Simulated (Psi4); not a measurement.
# A workflow on [C3H5]+ (SMILES C=C[CH2+]), part 2 of 3

Psi4 1.11.

## Step 4: Doublet [C3H5]2+: a geometry optimisation at UBLYP/pcseg-1 (density fitting) (run 3)

Input file c3h5.py:

```python
import psi4

psi4.set_memory('1600 MB')
psi4.set_num_threads(1)
psi4.core.set_output_file('run.log', False)

mol = psi4.geometry("""
2 2
C     -0.436000     0.933942    -0.647493
C      0.294358     0.276724     0.340457
C      0.245719    -1.113073     0.427088
H     -1.057788     0.379738    -1.367746
H     -0.416823     2.030442    -0.737002
H      0.905979     0.851989     1.048295
H     -0.359969    -1.712052    -0.270692
H      0.812895    -1.656999     1.197250
units angstrom
symmetry c1
""")

options = {'basis': 'pcseg-1', 'reference': 'uks'}
psi4.set_options(options)

e_tot = psi4.optimize("blyp")
print(f'blyp energy: {e_tot:.10f} Eh')
print(mol.to_string(dtype='xyz', units='Angstrom'))
```

On the command line:

```sh
$ python c3h5.py
```

run.log:

```text
gradient() will perform analytic gradient computation.

   => Loading Basis Set <=

    Name: PCSEG-1
    Role: ORBITAL
    Keyword: BASIS

         ---------------------------------------------------------
                                   SCF
                              UKS Reference
                        1 Threads,   1525 MiB Core
         ---------------------------------------------------------

  ==> Geometry <==

    Molecular point group: c1
    Full point group: C1

    Geometry (in Angstrom), charge = 2, multiplicity = 2:

       Center              X                  Y                   Z               Mass
    ------------   -----------------  -----------------  -----------------  -----------------
         C           -0.463591051037     0.908030198987    -0.679406754552    12.000000000000
         C            0.266766948963     0.250812198987     0.308543245448    12.000000000000
         C            0.218127948963    -1.138984801013     0.395174245448    12.000000000000
[... 4 lines of this table left out ...]
         H            0.785303948963    -1.682910801013     1.165336245448     1.007825032230

  Running in c1 symmetry.

  Rotational constants: A =      1.66368  B =      0.35554  C =      0.29294 [cm^-1]
  Rotational constants: A =  49875.90497  B =  10658.78571  C =   8782.01673 [MHz]
  Nuclear repulsion =   64.610090205856665

  Charge       = 2
  Multiplicity = 2
  Electrons    = 21
  Nalpha       = 11
  Nbeta        = 10

  ==> Algorithm <==

  SCF Algorithm Type is DF.
  DIIS enabled.
  MOM disabled.
  Fractional occupation disabled.
  Guess Type is SAD.
  Energy threshold   = 1.00e-08
  Density threshold  = 1.00e-08
  Integral threshold = 1.00e-12

  ==> Primary Basis <==

  Basis Set: PCSEG-1
    Blend: PCSEG-1
    Number of shells: 33
    Number of basis functions: 67
    Number of Cartesian functions: 70
    Spherical Harmonics?: true
    Max angular momentum: 2

  ==> DFT Potential <==

   => LibXC <=

    Version 7.1.2

   => Composite Functional: BLYP <=

    BLYP GGA Exchange-Correlation Functional

    Deriv               =              1
    GGA                 =           TRUE
    Meta                =          FALSE

    Exchange Hybrid     =          FALSE
    MP2 Hybrid          =          FALSE

   => Exchange Functionals <=

    1.0000     XC_GGA_X_B88

   => Correlation Functionals <=

    1.0000     XC_GGA_C_LYP

   => LibXC Density Thresholds  <==

    XC_GGA_C_LYP:  1.00E-14
    XC_GGA_X_B88:  1.00E-15

   => Molecular Quadrature <=

    Radial Scheme          =       TREUTLER
    Pruning Scheme         =           NONE
    Nuclear Scheme         =       TREUTLER

    Blocking Scheme        =         OCTREE
    BS radius alpha        =              1
    Pruning alpha          =              1
    Radial Points          =             75
    Spherical Points       =            302
    Total Points           =         173186
    Total Blocks           =           1352
    Max Points             =            256
    Max Functions          =             67
    Weights Tolerance      =       1.00E-15

   => Loading Basis Set <=

    Name: (PCSEG-1 AUX)
    Role: JKFIT
    Keyword: DF_BASIS_SCF

  ==> Integral Setup <==

  DFHelper Memory: AOs need 0.012 GiB; user supplied 0.824 GiB.
  SCF_SUBTYPE=INCORE selected. In-core MEM_DF algorithm will be used.
  Using in-core AOs.

  ==> MemDFJK: Density-Fitted J/K Matrices <==

    J tasked:                   Yes
    K tasked:                    No
    wK tasked:                   No
    Memory [MiB]:               843
    Algorithm:                 Core
    Schwarz Cutoff:           1E-12
    Mask sparsity (%):       0.7129
    Fitting Condition:        1E-10

   => Auxiliary Basis Set <=

  Basis Set: (PCSEG-1 AUX)
    Blend: DEF2-UNIVERSAL-JKFIT
    Number of shells: 105
    Number of basis functions: 315
    Number of Cartesian functions: 367
    Spherical Harmonics?: true
    Max angular momentum: 4

  Cached 100.0% of DFT collocation blocks in 0.294 [GiB].

  Minimum eigenvalue in the overlap matrix is 4.3171183697E-03.
  Reciprocal condition number of the overlap matrix is 8.1725070788E-04.
    Using symmetric orthogonalization.

  ==> Pre-Iterations <==

  SCF Guess: Superposition of Atomic Densities via on-the-fly atomic UHF (no occupation information).

   -------------------------
    Irrep   Nso     Nmo
   -------------------------
     A         67      67
   -------------------------
    Total      67      67
   -------------------------

  ==> Iterations <==

                           Total Energy        Delta E     RMS |[F,P]|

   @DF-UKS iter SAD:  -116.53754188276621   -1.16538e+02   0.00000e+00
   @DF-UKS iter   1:  -116.13874043146981    3.98801e-01   5.03200e-03 ADIIS/DIIS
   @DF-UKS iter   2:  -116.14837383906227   -9.63341e-03   4.68455e-03 ADIIS/DIIS
   @DF-UKS iter   3:  -116.20630065081806   -5.79268e-02   5.36983e-04 ADIIS/DIIS
   @DF-UKS iter   4:  -116.20696421861955   -6.63568e-04   1.89968e-04 ADIIS/DIIS
   @DF-UKS iter   5:  -116.20704174979261   -7.75312e-05   5.45934e-05 DIIS
   @DF-UKS iter   6:  -116.20704833948997   -6.58970e-06   4.81099e-06 DIIS
   @DF-UKS iter   7:  -116.20704841811626   -7.86263e-08   1.60737e-06 DIIS
   @DF-UKS iter   8:  -116.20704842704349   -8.92723e-09   3.33705e-07 DIIS
   @DF-UKS iter   9:  -116.20704842747476   -4.31271e-10   4.70334e-08 DIIS
   @DF-UKS iter  10:  -116.20704842748096   -6.19593e-12   2.96469e-08 DIIS
   @DF-UKS iter  11:  -116.20704842748293   -1.97531e-12   1.50279e-08 DIIS
   @DF-UKS iter  12:  -116.20704842748366   -7.24754e-13   1.55760e-09 DIIS
  Energy and wave function converged.

  ==> Post-Iterations <==

[... 5 lines left out ...]
   @Spin Contamination Metric:   1.224137464E-03
[... 53 lines left out ...]
    Empirical Dispersion Energy =           0.0000000000000000
[... 239 lines left out ...]
    Weights Tolerance      =       1.00E-15
[... 67 lines left out ...]
   @DF-UKS iter   9:  -116.22190228615372   -1.42109e-14   3.65165e-08 DIIS
[... 28 lines left out ...]
    One-Electron Energy =                -265.0921663058988997
[... 123 lines left out ...]
	Measures of convergence in internal coordinates in au.
[... 115 lines left out ...]
   @DF-UKS iter   6:  -116.22222338142829   -2.16687e-10   5.84953e-08 DIIS
[... 25 lines left out ...]
  @DF-UKS Final Energy:  -116.22222338144498
[... 78 lines left out ...]
    Weights Tolerance      =       1.00E-15
[... 152 lines left out ...]
   @DF-UKS iter   4:  -116.22225903858708   -4.33775e-08   9.99750e-07 DIIS
[... 18 lines left out ...]
   @S   Observed:                5.000000000E-01
[... 43 lines left out ...]
 Dipole Y            :          0.0457695           -0.1599194           -0.1141499
[... 194 lines left out ...]
   @DF-UKS iter   2:  -116.22226150855968    1.62311e-07   1.52811e-05 DIIS
[... 18 lines left out ...]
   @S^2 Observed:                7.513787548E-01
[... 20 lines left out ...]
    Total Energy =                       -116.2222621115428467
[... 217 lines left out ...]
   @DF-UKS iter   0:  -116.22263072000902   -1.16223e+02   9.60352e-05
[... 10 lines left out ...]
  Energy and wave function converged.
[... 28 lines left out ...]
    DFT Exchange-Correlation Energy =     -17.2739109588233646
[... 128 lines left out ...]
	  Convergence Criteria     1.00e-06 *    3.00e-04 *             o    1.20e-03 *             o
[... 99 lines left out ...]
   @DF-UKS iter   8:  -116.22702237318697   -1.24095e-08   5.42058e-07 DIIS
[... 25 lines left out ...]
  @DF-UKS Final Energy:  -116.22702237434223
[... 78 lines left out ...]
    Weights Tolerance      =       1.00E-15
[... 169 lines left out ...]
   @DF-UKS iter   4:  -116.18673577907818   -1.04418e-03   3.90930e-04 ADIIS/DIIS
[... 18 lines left out ...]
   @S^2 Expected:                7.500000000E-01
[... 20 lines left out ...]
    VV10 Nonlocal Energy =                  0.0000000000000000
[... 233 lines left out ...]
                           Total Energy        Delta E     RMS |[F,P]|
[... 11 lines left out ...]
   @DF-UKS iter  10:  -116.22021086464373   -8.58194e-11   4.51446e-08 DIIS
[... 28 lines left out ...]
    Nuclear Repulsion Energy =             63.3643558937140199
[... 108 lines left out ...]
	                                 ==> Convergence Check <==
[... 116 lines left out ...]
   @DF-UKS iter   5:  -116.23979679778874   -3.29223e-06   2.13848e-05 DIIS
[... 18 lines left out ...]
   @S   Expected:                5.000000000E-01
[... 43 lines left out ...]
 Dipole X            :         -0.0395312            0.0537589            0.0142277
[... 205 lines left out ...]
   @DF-UKS iter   1:  -116.23987163058865   -6.55057e-03   8.42393e-05 DIIS
[... 18 lines left out ...]
   @Spin Contamination Metric:   3.711746173E-03
[... 20 lines left out ...]
    Empirical Dispersion Energy =           0.0000000000000000
[... 197 lines left out ...]
    Weights Tolerance      =       1.00E-15
[... 41 lines left out ...]
   @DF-UKS iter   9:  -116.23990706589078   -9.13758e-12   1.19667e-08 DIIS
[... 28 lines left out ...]
    One-Electron Energy =                -267.5896469172770367
[... 123 lines left out ...]
	Measures of convergence in internal coordinates in au.
[... 104 lines left out ...]
   @DF-UKS iter   6:  -116.23991295813008   -1.23683e-08   4.97591e-07 DIIS
[... 25 lines left out ...]
  @DF-UKS Final Energy:  -116.23991295901918
[... 78 lines left out ...]
    Weights Tolerance      =       1.00E-15
[... 152 lines left out ...]
   @DF-UKS iter   4:  -116.23991425904762   -2.02814e-08   1.71613e-06 DIIS
[... 18 lines left out ...]
   @S   Observed:                5.000000000E-01
[... 43 lines left out ...]
 Dipole Y            :          0.0707302           -0.1520405           -0.0813102
[... 194 lines left out ...]
   @DF-UKS iter   2:  -116.23991434202546    1.21547e-07   7.07444e-06 DIIS
[... 18 lines left out ...]
   @S   Observed:                5.000000000E-01
[... 34 lines left out ...]
    Final Occupation by Irrep:
              A
    DOCC [    10 ]
    SOCC [     1 ]
    NA   [    11 ]
    NB   [    10 ]

  @DF-UKS Final Energy:  -116.23991449890204

   => Energetics <=

    Nuclear Repulsion Energy =             62.8046826596478525
    One-Electron Energy =                -267.5786597222590899
    Two-Electron Energy =                 105.8040515158608343
    DFT Exchange-Correlation Energy =     -17.2699889521516425
    Empirical Dispersion Energy =           0.0000000000000000
    VV10 Nonlocal Energy =                  0.0000000000000000
    Total Energy =                       -116.2399144989020385

  UHF NO Occupations:
  HONO-2 :    9  A 1.9992423
  HONO-1 :   10  A 1.9992306
  HONO-0 :   11  A 1.0000000
  LUNO+0 :   12  A 0.0007694
  LUNO+1 :   13  A 0.0007577
  LUNO+2 :   14  A 0.0001535
  LUNO+3 :   15  A 0.0000592

Computation Completed

Properties will be evaluated at   0.000000,   0.000000,   0.000000 [a0]

Properties computed using the SCF density matrix

 Multipole Moments:

 ------------------------------------------------------------------------------------
     Multipole            Electronic (a.u.)      Nuclear  (a.u.)        Total (a.u.)
 ------------------------------------------------------------------------------------

 L = 1.  Multiply by 2.5417464519 to convert [e a0] to [Debye]
 Dipole X            :         -0.0068462            0.0012926           -0.0055535
 Dipole Y            :          0.0707167           -0.1510771           -0.0803604
 Dipole Z            :          0.1384273           -0.2860809           -0.1476536
 Magnitude           :                                                    0.1681970

 ------------------------------------------------------------------------------------

	total time  =          4 seconds =       0.07 minutes

         ------------------------------------------------------------
                                   SCF GRAD
         ------------------------------------------------------------

  ==> Geometry <==

    Molecular point group: c1
    Full point group: C1

    Geometry (in Angstrom), charge = 2, multiplicity = 2:

       Center              X                  Y                   Z               Mass
    ------------   -----------------  -----------------  -----------------  -----------------
         C           -0.397729412423     0.964391971899    -0.744974108782    12.000000000000
         C            0.086654314227     0.229288605071     0.378504228705    12.000000000000
         C            0.310959294841    -1.180145977306     0.392099110794    12.000000000000
[... 4 lines of this table left out ...]
         H            1.266831151284    -1.597274672131     0.802264989375     1.007825032230

  Nuclear repulsion =   62.804682659647852

   => Molecular Quadrature <=

    Radial Scheme          =       TREUTLER
    Pruning Scheme         =           NONE
    Nuclear Scheme         =       TREUTLER

    Blocking Scheme        =         OCTREE
    BS radius alpha        =              1
    Pruning alpha          =              1
    Radial Points          =             75
    Spherical Points       =            302
    Total Points           =         173562
    Total Blocks           =           1358
    Max Points             =            256
    Max Functions          =             67
    Weights Tolerance      =       1.00E-15

  -Total Gradient:
     Atom            X                  Y                   Z
    ------   -----------------  -----------------  -----------------
       1        0.000010508226     0.000009905774    -0.000007397313
       2       -0.000007752152    -0.000029171766     0.000020305040
       3        0.000014714925     0.000011553445     0.000004597182
[... 4 lines of this table left out ...]
       8       -0.000006492414     0.000000483153    -0.000006961886

	total time  =          1 seconds =       0.02 minutes

    			-----------------------------------------

    			 OPTKING 3.0: for geometry optimizations

    			        with contributions from

    			-----------------------------------------

	                            ===> Fragment 1 <==

	 Z (Atomic Numbers)          Masses                          Geom
	       6.000000            12.000000         -0.75159966  1.82243670 -1.40779704
	       6.000000            12.000000          0.16375292  0.43329267  0.71526933
	       6.000000            12.000000          0.58762790 -2.23015269  0.74095993
[... 4 lines of this table left out ...]
	       1.000000             1.007825          2.39396392 -3.01841168  1.51606111

	 - Coordinate -           - BOHR/RAD -       - ANG/DEG -
	 R(1,2)           =         2.697221           1.427308
	 R(1,4)           =         2.120531           1.122137
	 R(1,5)           =         2.117746           1.120663
[... 20 lines of this table left out ...]
	 D(6,2,3,8)       =        -0.788314         -45.167088

	        --- Internal Coordinate Step in ANG or DEG, aJ/ANG or AJ/DEG ---
	-------------------------------------------------------------------------------
	           Coordinate      Previous         Force          Change          New
	           ----------      --------        ------          ------        ------
	               R(1,2)       1.42731       -0.00006       -0.00003       1.42728
	               R(1,4)       1.12214        0.00007        0.00002       1.12215
	               R(1,5)       1.12066        0.00011        0.00002       1.12069
[... 20 lines of this table left out ...]
	           D(6,2,3,8)     -45.16709        0.00000        0.01237     -45.15472
	-------------------------------------------------------------------------------

	                                 ==> Convergence Check <==

	Measures of convergence in internal coordinates in au.

	Criteria marked as inactive (o), active & met (*), and active & unmet ( ).

	----------------------------------------------------------------------------------------------
	   Step    Total Energy     Delta E     Max Force     RMS Force      Max Disp      RMS Disp
	----------------------------------------------------------------------------------------------
	  Convergence Criteria     1.00e-06 *    3.00e-04 *             o    1.20e-03 *             o
	----------------------------------------------------------------------------------------------
	    19    -116.23991450   -2.31e-07 *    2.30e-05 *    9.11e-06 o    3.57e-04 *    1.56e-04 o  ~
	----------------------------------------------------------------------------------------------

Next Geometry in Ang
	Fragment 1 (Ang)

	    C  -0.3977722212   0.9644121092  -0.7449919493
	    C   0.0866843085   0.2292745693   0.3784003310
	    C   0.3109553433  -1.1801847429   0.3920861060
[... 4 lines of this table left out ...]
	    H   1.2667604129  -1.5972028237   0.8025367681

    Final optimized geometry and variables:
    Molecular point group: c1
    Full point group: C1

    Geometry (in Angstrom), charge = 2, multiplicity = 2:

    C           -0.397729412423     0.964391971899    -0.744974108782
    C            0.086654314227     0.229288605071     0.378504228705
    C            0.310959294841    -1.180145977306     0.392099110794
[... 4 lines of this table left out ...]
    H            1.266831151284    -1.597274672131     0.802264989375

[set-up sections that repeat, and orbital energies of the middle runs, are left out above]
```

It took 1.9 min on 1 thread of Intel Xeon Platinum 8488C (Sapphire Rapids), shared host; peak memory 0.56 GiB.

Step by step:

```
step  energy from the first frame kept (eV)  largest force (eV/Å)
   0                                 0.0000                3.7788
   1                                -0.4042                0.4746
   2                                -0.4129                0.1675
   3                                -0.4139                0.0381
   4                                -0.4140                0.0138
   5                                -0.4150                0.0596
   6                                -0.5435                2.1456
   7                                 0.5398               11.3194
   8                                -0.3582                4.5982
   9                                -0.7954                0.7228
  10                                -0.8376                0.6609
  11                                -0.8706                0.2848
  12                                -0.8838                0.1989
  13                                -0.8912                0.1667
  14                                -0.8938                0.0603
  15                                -0.8941                0.0539
  16                                -0.8943                0.0132
  17                                -0.8943                0.0091
  18                                -0.8943                0.0019
```

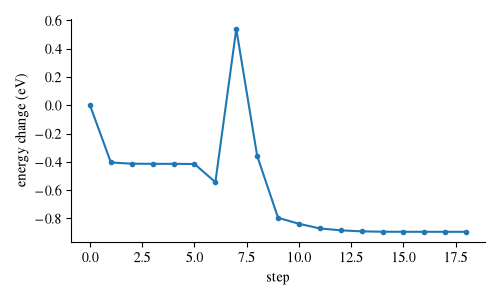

Energy along the run.

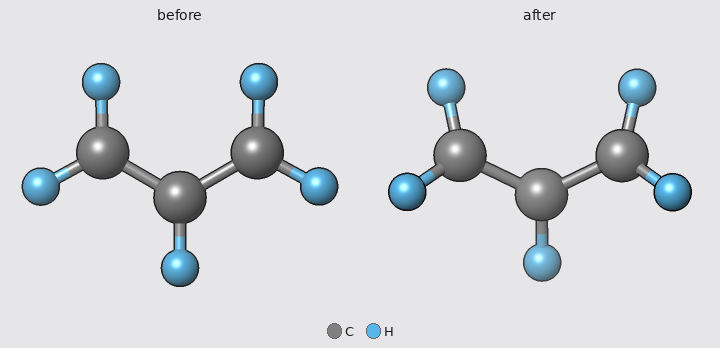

Before and after, at one scale.

After the run. Bond lengths: C1–C2 1.427 Å, C2–C3 1.427 Å, C1–H4 1.122 Å, C1–H5 1.121 Å, C2–H6 1.135 Å, C3–H7 1.122 Å, C3–H8 1.121 Å. Angles: C1–C2–C3 124.7°, C1–C2–H6 117.6°, C3–C2–H6 117.6°, C2–C1–H4 122.2°, C2–C1–H5 120.3°, C2–C3–H7 122.2°, C2–C3–H8 120.3°, H4–C1–H5 117.5°, H7–C3–H8 117.5°.

## Step 5: The energy at BLYP/pcseg-1 (density fitting) (run 4)

Input file run.py:

```python
import psi4

psi4.set_memory('1600 MB')
psi4.set_num_threads(1)
psi4.set_output_file('c3h5.out', False)

geom = psi4.geometry("""
1 1
C
C 1 1.427308
C 2 1.427236 1 124.71101
H 1 1.122138 2 122.17656 3 46.32672
H 1 1.120662 4 117.4828 2 179.13583
H 2 1.135126 3 117.63184 1 -177.92124
H 3 1.122154 2 122.1673 6 135.71855
H 3 1.12068 7 117.4889 2 -179.13838
symmetry c1
""")

e_tot = psi4.energy('blyp/pcseg-1')
print(f'blyp/pcseg-1 energy: {e_tot:.10f} Eh')
```

On the command line:

```sh
$ python run.py
```

c3h5.out, shortened:

```text
[...]
  Running in c1 symmetry.
[...]
  Nuclear repulsion =   62.804683674840994
[...]
  Multiplicity = 1
[...]
  Nalpha       = 11
  Nbeta        = 11
[...]
    Number of basis functions: 67
[...]
   @DF-RKS iter   1:  -116.64806649106966   -1.99851e-01   8.46891e-03 DIIS/ADIIS
[...]
   @DF-RKS iter   9:  -116.84775570951952   -1.74365e-08   3.02807e-07 DIIS
[...]
    Orbital Energies [Eh]
    ---------------------
    Doubly Occupied:
       1A    -10.234011     2A    -10.233979     3A    -10.203914
       4A     -0.975678     5A     -0.867211     6A     -0.743775
       7A     -0.666701     8A     -0.641604     9A     -0.606262
      10A     -0.606051    11A     -0.478080
[...]
  @DF-RKS Final Energy:  -116.84775570951952
   => Energetics <=
    Nuclear Repulsion Energy =             62.8046836748409945
    One-Electron Energy =                -274.1242289952349438
    Two-Electron Energy =                 112.0542598186715679
    DFT Exchange-Correlation Energy =     -17.5824702077971331
    Empirical Dispersion Energy =           0.0000000000000000
    VV10 Nonlocal Energy =                  0.0000000000000000
    Total Energy =                       -116.8477557095195181
[...]
```

Standard output:

```text
blyp/pcseg-1 energy: -116.8477557095 Eh
```

Run time: 4.5 s. Hardware: 1 thread of Intel Xeon Platinum 8488C (Sapphire Rapids), shared host; peak memory 0.51 GiB.

[end of part 2 of 3]
